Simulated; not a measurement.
Input of the run:

```
crystal:
  lattice:
    - [2.2473673439, -3.7937877216, 0.0]
    - [2.2473673439, 3.7937877216, 0.0]
    - [0.0, 0.0, 4.5058147201]
  atoms:
    - { symbol: Ga, position: [0.3437864154, 0.6562135846, 0.5837314764] }
    - { symbol: Ga, position: [0.6562135846, 0.3437864154, 0.4162685236] }
    - { symbol: Ga, position: [0.8437864154, 0.1562135846, 0.9162685236] }
    - { symbol: Ga, position: [0.1562135846, 0.8437864154, 0.0837314764] }
basis:
  ecutwfc: 600
  ecutrho_ratio: 5
kpoints:
  mp_grid: { grid: [10, 10, 10] }
  band_path:
    path:
      - [[0.0, 0.0, 0.0], [-0.5, 0.5, 0.0], [-0.33772878, 0.66227122, 0.0]]
      - [[0.33772878, 0.33772878, 0.0], [0.0, 0.0, 0.0], [0.0, 0.0, 0.5], [0.33772878, 0.33772878, 0.5]]
      - [[-0.33772878, 0.66227122, 0.5], [-0.5, 0.5, 0.5], [-0.5, 0.5, 0.0]]
      - [[0.0, 0.0, 0.0], [0.0, 0.5, 0.0], [0.0, 0.5, 0.5], [0.0, 0.0, 0.5], [-0.5, 0.5, 0.5]]
    npoints: 14
hamiltonian:
  xc: r2scan
scf:
  occupations: { method: gaussian, width: 0.05 }
output:
  forces: true
  stress: true
  eigenvalues: true
  populations: true
  dos: { projected: true, de: 0.02, nscf_kmesh: { grid: [15, 15, 15] } }
  bader: true
```

What will the band structure look like? The path is Γ–Y–C0|Σ0–Γ–Z–A0|E0–T–Y|Γ–S–R–Z–T.

A metal: bands cross the Fermi level along this path. The last band that the electron count would fill rises to 0.07 eV above the Fermi level between Σ0 and Γ, leaving holes there, and the next band dips to 1.05 eV below it between T and Y, holding electrons: an overlap of 1.13 eV. At R the nearest levels lie 1.64 eV below and 0.80 eV above the Fermi level.

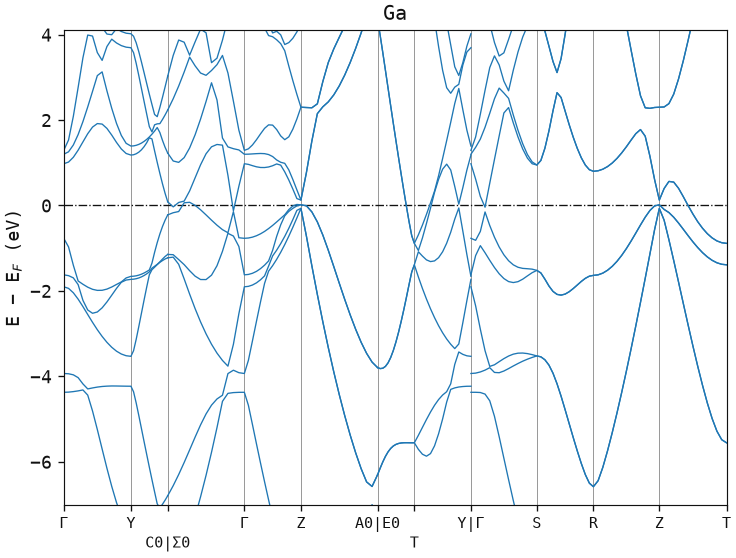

Band structure. Energies are counted from the Fermi level.

The picture comes from a calculation with the program.

Timing: a run of the r2SCAN single point behind this (4 atoms in its input) took 54 s of wall time on 4 threads (processor not recorded). The program was a development build.
